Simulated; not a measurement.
**Geometry relaxation, with input and output: CH5BrOSi (part 1 of 2)**

The run: geometry relaxation of CH5BrOSi. Method and program: RKS PBE0-D4/def2-SVP.

The input holds or restrains some coordinates. Figures and captions count atoms from 1; the log counts them from 0 in places.

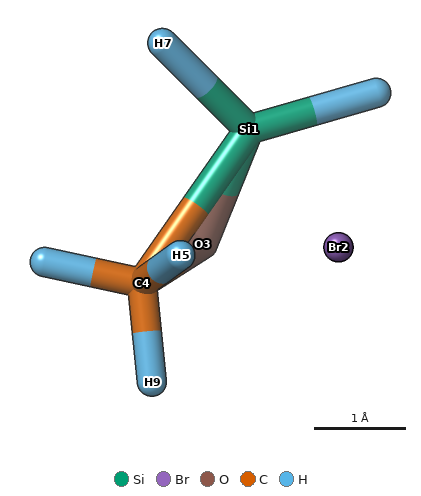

*The starting structure (stick view, seen at a tilt; atoms are numbered from 1 in the order of the input).*

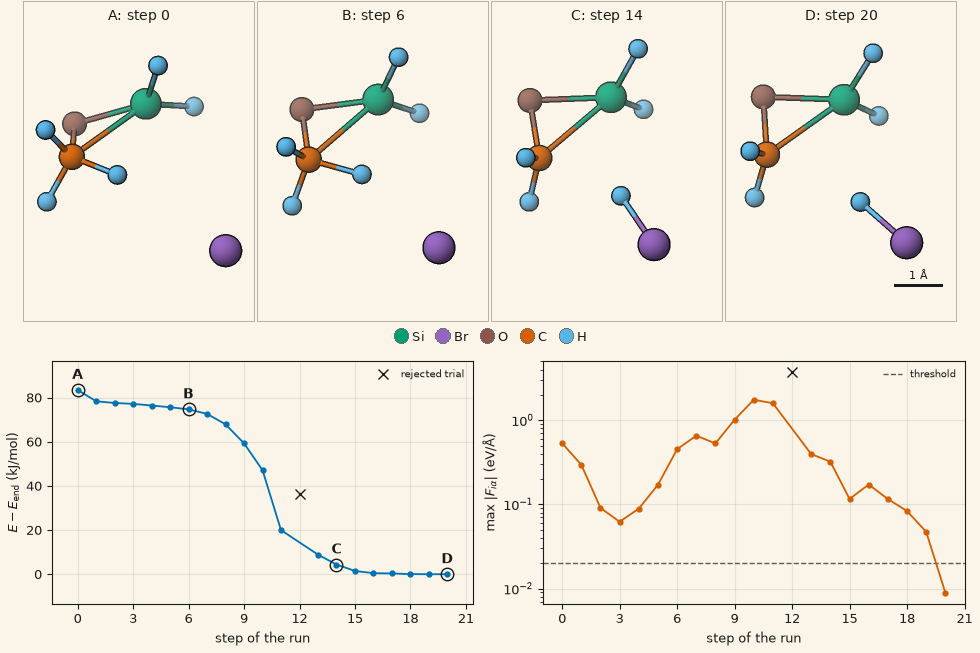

*Frames of the restrained relaxation (ball-and-stick view, seen at a tilt) above the curves, on which the letters mark them (the first geometry is step 0 here and step 1 in the log).*

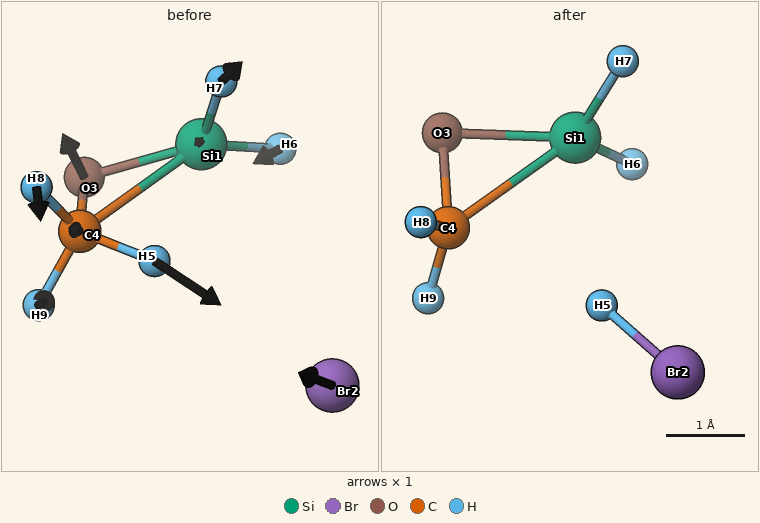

*Before (left) and after (right) the restrained relaxation, at one scale (ball-and-stick view, seen at a tilt). The black arrows give the displacements, at true length.*

H5 moves most after the best rigid fit: 1.05 Å. By element the largest moves are H 1.05 Å, O 0.71 Å, Br 0.68 Å, C 0.23 Å, Si 0.12 Å. Among the contacts that change: Br2–H5 2.816 → 1.452 Å, C4–H5 1.123 → 2.349 Å, Si1–O3 1.620 → 1.717 Å, O3–C4 1.427 → 1.440 Å. New bonds form: Br2–H5 (2.82 → 1.45 Å). Bonds break: C4–H5 (1.12 → 2.35 Å). Among the angles that change: C4–Si1–H7 95.6° → 120.5°, C4–Si1–H6 141.3° → 120.4°, Si1–C4–H9 139.3° → 119.5°. The energy falls by 83.5 kJ/mol in 20 geometry steps. The largest force component left free by the constraints goes from 0.53 to 0.009 eV/Å. The line search rejected the trial step at point 12 (counted from 0) and went back. (Atoms are counted from 1 in the order of the input.)

The input that produced these results follows, with the program's output.

Input file
```yaml
crystal:
  periodic: [false, false, false]
  atoms:
    - { symbol: Si, position_ang: [-0.296954, 0.912806, 0.758328] }
    - { symbol: Br, position_ang: [0.001865, 1.090287, -3.105071] }
    - { symbol: O, position_ang: [-0.760026, -0.59158, 1.139375] }
    - { symbol: C, position_ang: [0.155456, -1.041692, 0.141023] }
    - { symbol: H, position_ang: [0.380097, -0.353814, -0.717771] }
    - { symbol: H, position_ang: [-1.364534, 1.932284, 0.672681] }
    - { symbol: H, position_ang: [1.10607, 1.339016, 0.925923] }
    - { symbol: H, position_ang: [1.094807, -1.409421, 0.583054] }
    - { symbol: H, position_ang: [-0.316981, -1.877885, -0.397543] }
basis:
  gaussian: { orbitals: def2-SVP }
hamiltonian:
  xc: pbe0
  dispersion: d4
output:
  forces: true
relax:
  f_tol: 0.02
  max_steps: 50
  escape_saddle: false
  constraints: [{ distance: [0, 3] }, { distance: [0, 1] }]
scf:
  lower_state_search: "off"
```

Launch command:
```bash
dft run input.yaml --threads 1 --pin off --max-ram 2560MiB --backend cpu --events-out ev --progress --plain --runs-dir out
```

The program's output
```
The last accepted step is kept in [file] (removed where the run ends without a failure and the disk answers)
Engine: dft, aarch64-unknown-linux-gnu
Functional definition: PBE0
  parameter a = 0.25
  parameter kappa = 0.804
  parameter beta = 0.06672455060314922
  exchange = (1 - a)*pbe_x(kappa = kappa, mu = beta*pi^2/3) + a*exact_x
  correlation = pbe_c(beta = beta)
these checks for a lower state are left out or cut short: stability, starts, cluster_reference, orbital_swaps, neighbouring_geometries, increment
1077 factors; integrals over basis functions are off by at most 4.0e-4 eV
mean field evaluation 1: about -81054.4370 eV, gradient 4.1e1 eV
mean field evaluation 2: about -81024.6921 eV, gradient 8.6e1 eV
mean field evaluation 4: about -81058.5740 eV, gradient 4.9e0 eV
mean field evaluation 8: about -81058.7507 eV, gradient 4.1e-1 eV
mean field evaluation 16: about -81058.7510 eV, gradient 1.2e-4 eV
mean field -81058.75103354 eV, -2978.8541568879 hartree, gradient 5.7e-6 eV, S^2 0.000000; 0 other end points of the search recorded, 0 dependent functions left out
the calculation of the forces begins
reference -81058.75105991 eV, -2978.8541578568 hartree; 34, 34 occupied and 69, 69 virtual orbitals, 1077 factors
relax step   1: F+E_penalty+E_count = -81058.88810014 eV  Δ(F+E_penalty+E_count) = +0.000e0 eV  max|allowed force component| = 5.326e-1 eV/Å  Δτ_max = 0.0000 Å  (16 SCF iters, accepted)
  distance Si 0 - C 3 held at 2.099000 Å   reaction = -2.5881e0 eV/Å
  distance Si 0 - Br 1 held at 3.879000 Å   reaction = +1.7277e0 eV/Å
these checks for a lower state are left out or cut short: stability, starts, cluster_reference, orbital_swaps, neighbouring_geometries, increment
1077 factors; integrals over basis functions are off by at most 3.8e-4 eV
mean field -81058.80530247 eV, -2978.8561512341 hartree, gradient 1.0e-6 eV, S^2 0.000000; 0 other end points of the search recorded, 0 dependent functions left out
[... from here on the field's lines of each further geometry are left out, up to the last ...]
relax step   2: F+E_penalty+E_count = -81058.94105946 eV  Δ(F+E_penalty+E_count) = -5.296e-2 eV  max|allowed force component| = 2.960e-1 eV/Å  Δτ_max = 0.0826 Å  (22 SCF iters, accepted)
relax step   3: F+E_penalty+E_count = -81058.94909618 eV  Δ(F+E_penalty+E_count) = -8.037e-3 eV  max|allowed force component| = 9.095e-2 eV/Å  Δτ_max = 0.0373 Å  (23 SCF iters, accepted)
relax step   4: F+E_penalty+E_count = -81058.95331739 eV  Δ(F+E_penalty+E_count) = -4.221e-3 eV  max|allowed force component| = 6.223e-2 eV/Å  Δτ_max = 0.0525 Å  (23 SCF iters, accepted)
relax step   5: F+E_penalty+E_count = -81058.96111175 eV  Δ(F+E_penalty+E_count) = -7.794e-3 eV  max|allowed force component| = 8.922e-2 eV/Å  Δτ_max = 0.1338 Å  (26 SCF iters, accepted)
relax step   6: F+E_penalty+E_count = -81058.96903411 eV  Δ(F+E_penalty+E_count) = -7.922e-3 eV  max|allowed force component| = 1.710e-1 eV/Å  Δτ_max = 0.1126 Å  (26 SCF iters, accepted)
relax step   7: F+E_penalty+E_count = -81058.97905616 eV  Δ(F+E_penalty+E_count) = -1.002e-2 eV  max|allowed force component| = 4.528e-1 eV/Å  Δτ_max = 0.1567 Å  (26 SCF iters, accepted)
relax step   8: F+E_penalty+E_count = -81059.00034881 eV  Δ(F+E_penalty+E_count) = -2.129e-2 eV  max|allowed force component| = 6.560e-1 eV/Å  Δτ_max = 0.1913 Å  (26 SCF iters, accepted)
relax step   9: F+E_penalty+E_count = -81059.04936853 eV  Δ(F+E_penalty+E_count) = -4.902e-2 eV  max|allowed force component| = 5.306e-1 eV/Å  Δτ_max = 0.1976 Å  (26 SCF iters, accepted)
relax step  10: F+E_penalty+E_count = -81059.13849289 eV  Δ(F+E_penalty+E_count) = -8.912e-2 eV  max|allowed force component| = 1.015e0 eV/Å  Δτ_max = 0.1960 Å  (25 SCF iters, accepted)
relax step  11: F+E_penalty+E_count = -81059.26464003 eV  Δ(F+E_penalty+E_count) = -1.261e-1 eV  max|allowed force component| = 1.753e0 eV/Å  Δτ_max = 0.1945 Å  (20 SCF iters, accepted)
relax step  12: F+E_penalty+E_count = -81059.54608954 eV  Δ(F+E_penalty+E_count) = -2.814e-1 eV  max|allowed force component| = 1.592e0 eV/Å  Δτ_max = 0.2000 Å  (19 SCF iters, accepted)
relax step  13: F+E_penalty+E_count = -81059.37731308 eV  Δ(F+E_penalty+E_count) = +1.688e-1 eV  max|allowed force component| = 3.788e0 eV/Å  Δτ_max = 0.1948 Å  (20 SCF iters, rejected (line search))
relax step  14: F+E_penalty+E_count = -81059.66107475 eV  Δ(F+E_penalty+E_count) = -1.150e-1 eV  max|allowed force component| = 3.963e-1 eV/Å  Δτ_max = 0.0975 Å  (19 SCF iters, accepted)
relax step  15: F+E_penalty+E_count = -81059.70756582 eV  Δ(F+E_penalty+E_count) = -4.649e-2 eV  max|allowed force component| = 3.220e-1 eV/Å  Δτ_max = 0.0995 Å  (20 SCF iters, accepted)
relax step  16: F+E_penalty+E_count = -81059.73770474 eV  Δ(F+E_penalty+E_count) = -3.014e-2 eV  max|allowed force component| = 1.162e-1 eV/Å  Δτ_max = 0.1407 Å  (18 SCF iters, accepted)
relax step  17: F+E_penalty+E_count = -81059.74810845 eV  Δ(F+E_penalty+E_count) = -1.040e-2 eV  max|allowed force component| = 1.723e-1 eV/Å  Δτ_max = 0.1366 Å  (18 SCF iters, accepted)
relax step  18: F+E_penalty+E_count = -81059.74941952 eV  Δ(F+E_penalty+E_count) = -1.311e-3 eV  max|allowed force component| = 1.159e-1 eV/Å  Δτ_max = 0.0519 Å  (20 SCF iters, accepted)
relax step  19: F+E_penalty+E_count = -81059.75253623 eV  Δ(F+E_penalty+E_count) = -3.117e-3 eV  max|allowed force component| = 8.351e-2 eV/Å  Δτ_max = 0.0617 Å  (19 SCF iters, accepted)
the calculation of the forces begins
reference -81059.60888720 eV, -2978.8856824282 hartree; 34, 34 occupied and 69, 69 virtual orbitals, 1079 factors
relax step  20: F+E_penalty+E_count = -81059.75299458 eV  Δ(F+E_penalty+E_count) = -4.583e-4 eV  max|allowed force component| = 4.727e-2 eV/Å  Δτ_max = 0.0130 Å  (15 SCF iters, accepted)
  distance Si 0 - C 3 held at 2.099000 Å   reaction = +3.3772e0 eV/Å
  distance Si 0 - Br 1 held at 3.879000 Å   reaction = -2.2611e-2 eV/Å
these checks for a lower state are left out or cut short: stability, starts, cluster_reference, orbital_swaps, neighbouring_geometries, increment
1079 factors; integrals over basis functions are off by at most 1.1e-3 eV
mean field -81059.60908094 eV, -2978.8856895481 hartree, gradient 2.8e-6 eV, S^2 0.000000; 0 other end points of the search recorded, 0 dependent functions left out
the calculation of the forces begins
reference -81059.60910728 eV, -2978.8856905160 hartree; 34, 34 occupied and 69, 69 virtual orbitals, 1079 factors
relax step  21: F+E_penalty+E_count = -81059.75309724 eV  Δ(F+E_penalty+E_count) = -1.027e-4 eV  max|allowed force component| = 8.952e-3 eV/Å  Δτ_max = 0.0075 Å  (14 SCF iters, accepted)
  distance Si 0 - C 3 held at 2.099000 Å   reaction = +3.3610e0 eV/Å
  distance Si 0 - Br 1 held at 3.879000 Å   reaction = -7.5415e-3 eV/Å
Total energy: -81059.75312358 eV, -2978.8909830173 hartree
Atom 0 at    -0.214047     0.861438     0.859237 Å, force     0.341418    -3.213243    -0.913308 eV/Å
Atom 1 at     0.549126     0.726932    -2.941568 Å, force     0.000184     0.000154    -0.007918 eV/Å
Atom 2 at    -0.261482    -0.676969     1.620159 Å, force     0.000119     0.008952    -0.000124 eV/Å
Atom 3 at     0.000215    -1.145925     0.284444 Å, force    -0.338093     3.215224     0.921288 eV/Å
Atom 4 at     0.299776     0.216420    -1.605522 Å, force     0.000083     0.000789     0.004363 eV/Å
Atom 5 at    -1.515236     1.549207     0.708859 Å, force     0.003877    -0.000008     0.000109 eV/Å
Atom 6 at     0.976594     1.691091     1.146754 Å, force    -0.003673    -0.002650     0.001308 eV/Å
Atom 7 at     1.004097    -1.560695     0.126632 Å, force    -0.003804    -0.002220    -0.002064 eV/Å
Atom 8 at    -0.839243    -1.661498    -0.198997 Å, force    -0.000111    -0.006999    -0.003655 eV/Å
Dipole moment:    -0.069894     0.164178     0.272682 e Å
Checks for a lower state left out: stability, starts, cluster_reference, orbital_swaps, neighbouring_geometries, increment
```

Trajectory as extended XYZ (Å, eV, eV/Å), 21 frames, from step=1 to step=21
```
9
Properties=species:S:1:pos:R:3:forces:R:3 step=1 energy=-81058.88810
Si   -0.2970    0.9128    0.7583   -0.4072   2.1123  -1.2570
Br    0.0019    1.0903   -3.1051   -0.0789  -0.1137   1.4418
O    -0.7600   -0.5916    1.1394    0.1086   0.4790   0.1358
C     0.1555   -1.0417    0.1410    0.5739  -2.9425  -0.5660
H     0.3801   -0.3538   -0.7178   -0.1835   0.5019  -0.0651
H    -1.3645    1.9323    0.6727    0.0013  -0.0707   0.1509
H     1.1061    1.3390    0.9259   -0.0460  -0.0930   0.2109
H     1.0948   -1.4094    0.5831    0.0434   0.1069   0.0404
H    -0.3170   -1.8779   -0.3975   -0.0114   0.0198  -0.0917
9
Properties=species:S:1:pos:R:3:forces:R:3 step=2 energy=-81058.94106
Si   -0.2899    0.9165    0.7119   -0.2701   2.0735  -0.8405
Br    0.0583    1.0491   -3.1492   -0.1160  -0.0813   1.4616
O    -0.7166   -0.5763    1.1708    0.0305   0.0833  -0.0564
C     0.1460   -1.0528    0.1311    0.4928  -2.3247  -0.3307
H     0.3097   -0.3379   -0.7315   -0.0407   0.2550  -0.0966
H    -1.3753    1.9226    0.7255   -0.0019  -0.0536  -0.0188
H     1.0924    1.3570    0.9992   -0.0468  -0.0810  -0.0340
H     1.1191   -1.3862    0.5311   -0.0420   0.0650  -0.0507
H    -0.3440   -1.8920   -0.3889   -0.0058   0.0637  -0.0339
9
Properties=species:S:1:pos:R:3:forces:R:3 step=3 energy=-81058.94910
Si   -0.2905    0.9169    0.7161   -0.2544   1.8972  -0.8574
Br    0.0749    1.0204   -3.1443   -0.1263  -0.0621   1.4497
O    -0.7088   -0.5767    1.1811    0.0139  -0.0476   0.0170
C     0.1446   -1.0520    0.1331    0.3821  -1.8974  -0.4605
H     0.2930   -0.3074   -0.7180    0.0142   0.0643  -0.0857
H    -1.3841    1.9118    0.7286    0.0040  -0.0155  -0.0224
H     1.0954    1.3413    0.9925   -0.0125   0.0057  -0.0119
H     1.1257   -1.3775    0.5145   -0.0136   0.0110  -0.0160
H    -0.3505   -1.8766   -0.4035   -0.0074   0.0443  -0.0128
9
Properties=species:S:1:pos:R:3:forces:R:3 step=4 energy=-81058.95332
Si   -0.2906    0.9176    0.7291   -0.2059   1.7183  -0.8666
Br    0.0968    0.9748   -3.1301   -0.1363  -0.0345   1.4271
O    -0.6914   -0.5810    1.1969   -0.0089  -0.0622   0.0467
C     0.1418   -1.0465    0.1280    0.3724  -1.6570  -0.5258
H     0.2824   -0.2821   -0.7159    0.0132  -0.0019  -0.0392
H    -1.3944    1.8995    0.7324   -0.0049   0.0002  -0.0258
H     1.0937    1.3489    0.9962   -0.0024   0.0348  -0.0033
H     1.1289   -1.3789    0.4854   -0.0091  -0.0125  -0.0054
H    -0.3673   -1.8523   -0.4220   -0.0179   0.0148  -0.0076
```

Timing: the run behind this (9 atoms in its input) took 90 s (wall time) on one thread of Arm Neoverse V1, with a peak memory of 0.2 GiB. The host was shared with other jobs. The program was a development build.
